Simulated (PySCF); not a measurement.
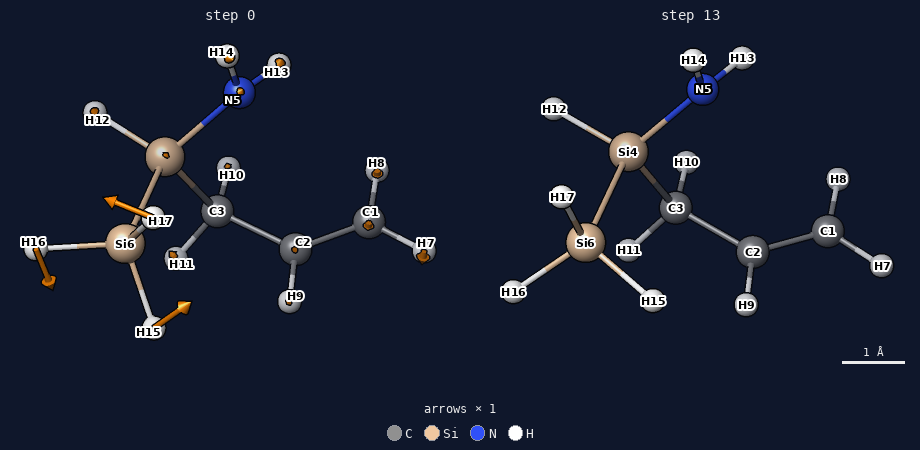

The structure of C3H11NSi2 before (left) and after (right) a relaxation, at one scale. The orange arrows give the displacements, at their true length.

The picture is a ball-and-stick view, seen from a free direction.

The start comes from GFN2-xTB.

Theory: PySCF 2.14.0, density-fitted response routines, PBE0-D3(BJ)/def2-SVP geometry optimisation, gas phase. 

Question: What changed between the two?

Answer: The largest move after the best rigid fit is that of H15, 0.95 Å. By element the largest moves are H 0.95 Å, C 0.20 Å, N 0.12 Å, Si 0.10 Å. Among the contacts that change: Si4–Si6 2.307 → 2.346 Å, Si6–H15 1.467 → 1.497 Å, Si4–H12 1.485 → 1.507 Å, C3–Si4 1.917 → 1.898 Å. Among the angles between lasting bonds that change: Si6–Si4–H12 112.9° → 108.0°, C3–Si4–N5 104.2° → 108.0°, Si4–Si6–H15 113.8° → 111.0°. Among other motions, groups turn about Si4–Si6 by about 40°. The energy falls by 16.5 kJ/mol in 13 geometry steps. Largest force component: 1.1 eV/Å at the start, 0.01 eV/Å at the end. The run took roughly 110 core-seconds on a shared host.
